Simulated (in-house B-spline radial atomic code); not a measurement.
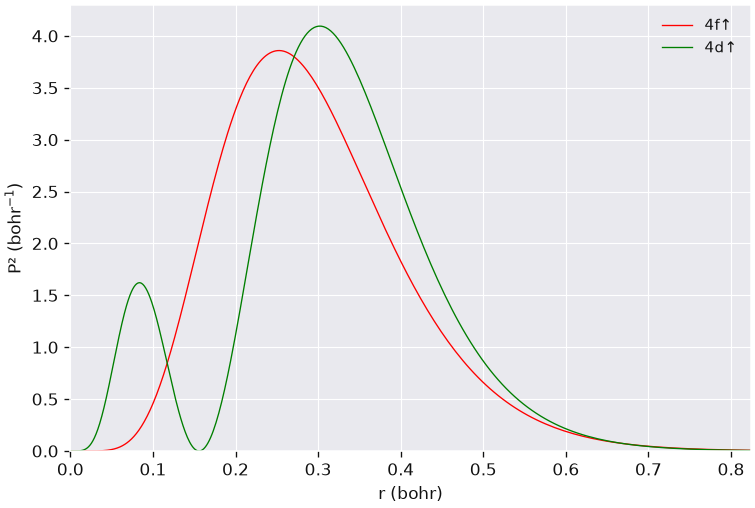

The americium ion Am⁴²⁺ in the configuration [Kr] 4d10 4f7 (high spin). Theory: scalar-relativistic (spin-free one-electron X2C) revTPSS, spin-polarised, spherical fractional occupations, Fermi nucleus, basis-set limit (computed with an in-house B-spline radial code). Radial functions and radii carry no picture-change correction.

```
Z = 95
electrons = 53.0
configuration = [Kr] 4d10 4f7
hamiltonian = x2c
method = revtpss,revtpss
spin_polarised = True
nucleus = fermi
rms_radius = 5.9048
mass_number = 243
atomic_mass = 243.061379889
speed_of_light = 137.035999084
```

The plot shows the radial probability densities P² of 4f up and 4d up.

Q: What does the plot show?

Answer: 4f up: outer maximum at 0.253 bohr, ⟨r⟩ = 0.297 bohr, 0 nodes, eigenvalue −1985 eV; 4d up: outer maximum at 0.302 bohr, ⟨r⟩ = 0.317 bohr, 1 node, eigenvalue −2349 eV.

Cost: the calculation behind this needed 0.4 s (wall time) on one thread (processor not recorded).
